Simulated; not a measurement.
# Electrostatic potential of five layers of honeycomb AlN

Five layers of honeycomb AlN between vacuum on both sides (PBE-D3(BJ), 18 × 18 k-points in the plane). The curve is the electrostatic potential energy of an electron, averaged over planes parallel to the surface; zero is the valence edge.

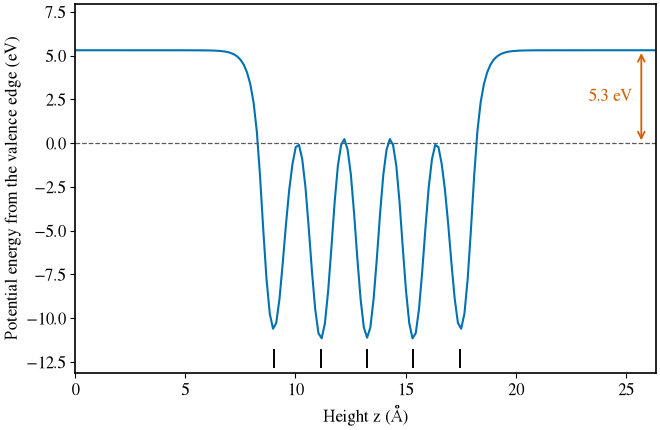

Away from the layers the potential is flat, and its height above the valence edge is the ionisation energy: 5.3 eV on both faces. The ticks at the foot mark the five atomic layers, 8.4 Å from the first to the last. Near the atoms the curve depends on how their cores are smoothed; only its flat parts count here. PBE puts the valence edge too high as a rule, so measured ionisation energies tend to be larger. The sheet is a model: the run doesn't tell whether it can be made.

Values given without a source come from calculations.

The run (SCF, bands and DOS, PBE-D3(BJ), AlN, 10 atoms, k-mesh 18×18×1, cutoff 420 eV) took 31 s on 2 threads of Arm Neoverse V1, shared host.
